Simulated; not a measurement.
```sh
dft run in.yaml --threads 4 --pin off --events-out ev --progress --plain --max-ram 9574MiB
```

```yaml
crystal:
  periodic: [false, false, false]
  atoms:
    - {symbol: B, position_ang: [-0.044041, -0.775850, 0.265053]}
    - {symbol: Br, position_ang: [1.818294, -1.291021, 0.138450]}
    - {symbol: O, position_ang: [-0.869292, -1.156330, -0.728781]}
    - {symbol: O, position_ang: [-0.493820, -0.056930, 1.320923]}
    - {symbol: H, position_ang: [-1.772924, -0.857896, -0.584057]}
    - {symbol: H, position_ang: [0.187529, 0.153876, 1.963020]}
basis:
  gaussian: {orbitals: def2-TZVPP}
hamiltonian: {xc: {name: PBE-QIDH}}
```

Work out the structure from the coordinates.

The molecule is BBrH2O2. This geometry has Cs symmetry. All atoms lie on one plane. Coordination: 1 B trigonal planar; 2 O bent.

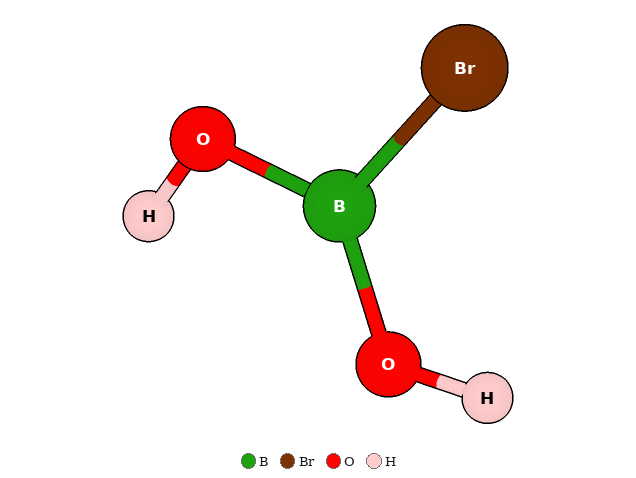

The calculation behind this (6 atoms in its input) took 7.5 s of wall time on 4 threads of Intel Xeon at 2.5 GHz. The host was shared with other jobs. The program was a development build.
